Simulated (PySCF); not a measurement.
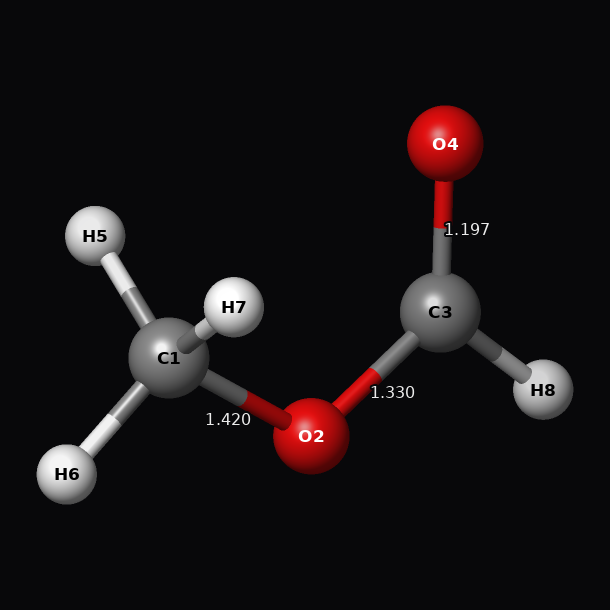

Bond lengths are marked in Å; every bond is drawn as one stick. The computed structure is the end point of a PBE0-D3(BJ)/def2-SVP optimisation. No frequency run is at hand to confirm it as a minimum.

Assign a bond order to each marked bond.

C1–O2 single; O2–C3 single; C3–O4 double.

Give the structure as SMILES.

COC=O

Run time: the PBE0-D3(BJ)/def2-SVP geometry optimisation behind this (8 atoms in its input) took 13 s (wall time) on one thread (processor not recorded).
